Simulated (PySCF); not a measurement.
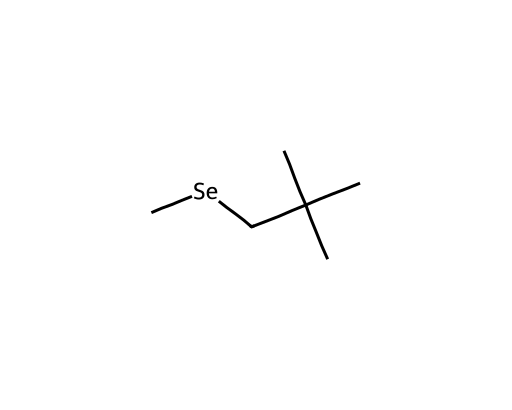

2D structure.

Question: Give its SMILES.

Answer: C[Se]CC(C)(C)C

Question: What is the molecular formula?

Answer: C6H14Se.

Question: An optimisation with GFN2-xTB gave a structure of which point group?

Answer: Cs. Other conformers may differ.

The parts below concern this one geometry. Atoms keep their numbers from picture to picture. The computed structure is the end point of a GFN2-xTB optimisation. No frequency run is at hand to confirm it as a minimum.

Electronic properties

No frequency run is at hand to confirm it as a minimum. Method: PBE0/pcSseg-1, gas phase (PySCF 2.14.0).

Computed properties:

- dipole moment: 1.52 D
- HOMO energy (Kohn–Sham orbital): −5.87 eV
- LUMO energy (Kohn–Sham orbital): 0.48 eV
- HOMO–LUMO gap: 6.35 eV

NMR shielding

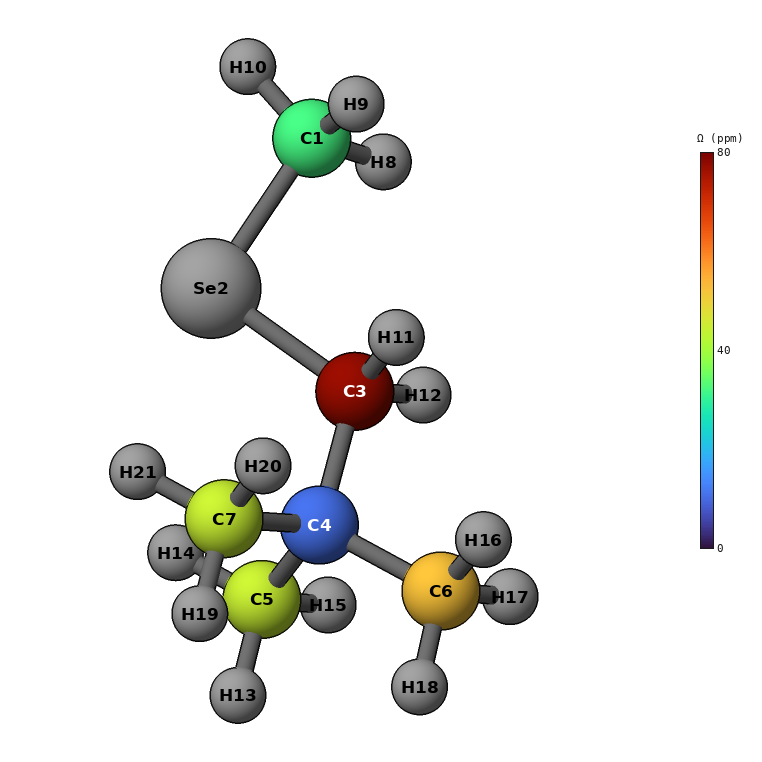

The C atoms are coloured by the span of their shielding tensor. No frequency run is at hand to confirm it as a minimum. Level of theory: GIAO PBE0/pcSseg-1 NMR shielding, non-relativistic, gas phase (PySCF 2.14.0). Principal shieldings σ11 ≤ σ22 ≤ σ33, span Ω = σ33 − σ11, skew κ = 3(σiso − σ22)/Ω.

Question: Which C atom has the most anisotropic shielding?

Answer: C3, with a span of 77 ppm.

Give the shielding tensors of the C atoms.

```json
{"atom": "C1", "σ11": "156.6", "σ22": "169.9", "σ33": "188.8", "σiso": "171.8", "Ω": "32.1", "κ": "0.17"}
{"atom": "C3", "σ11": "91.2", "σ22": "139.6", "σ33": "168.3", "σiso": "133.0", "Ω": "77.1", "κ": "−0.25"}
{"atom": "C4", "σ11": "149.7", "σ22": "150.9", "σ33": "160.3", "σiso": "153.6", "Ω": "10.6", "κ": "0.78"}
{"atom": "C5, C7", "σ11": "138.9", "σ22": "143.6", "σ33": "183.6", "σiso": "155.4", "Ω": "44.7", "κ": "0.79"}
{"atom": "C6", "σ11": "135.4", "σ22": "136.2", "σ33": "187.8", "σiso": "153.1", "Ω": "52.4", "κ": "0.97"}
```

Shieldings and span in ppm.

Bond orders

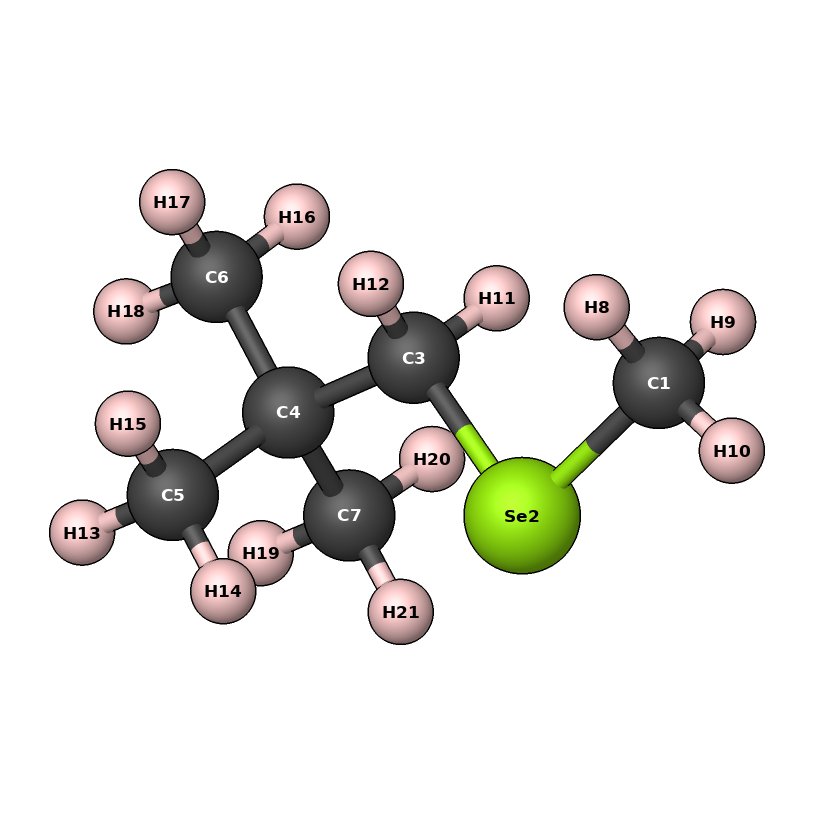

Every bond is drawn as one stick. No frequency run is at hand to confirm it as a minimum. Method: PBE0/pcSseg-1 (PySCF 2.14.0).

List the Mayer bond orders of C1–Se2, C1–H8, C1–H10, Se2–C3, C3–C4, C3–H11, C4–C6, C4–C5, C6–H16, C6–H18, C5–H13, C5–H15, C5–H14 (one bond of each equivalent set).

| bond | Mayer order | length (Å) |
| --- | --- | --- |
| C1–Se2 | 1.03 | 1.947 |
| C1–H8 | 0.95 | 1.088 |
| C1–H10 | 0.96 | 1.086 |
| Se2–C3 | 0.99 | 1.977 |
| C3–C4 | 1.00 | 1.527 |
| C3–H11 | 0.93 | 1.093 |
| C4–C6 | 1.02 | 1.533 |
| C4–C5 | 1.00 | 1.528 |
| C6–H16 | 0.96 | 1.088 |
| C6–H18 | 0.96 | 1.087 |
| C5–H13 | 0.96 | 1.087 |
| C5–H15 | 0.96 | 1.088 |
| C5–H14 | 0.95 | 1.090 |

The geometry is semi-empirical. Around Se such bond lengths and angles can be off by a tenth of an ångström or more and by several degrees, and values that hang on the shape move with them.

Run time: the PBE0/pcSseg-1 NMR shielding run behind this (21 atoms in its input) took 34 s of wall time on one thread (processor not recorded).
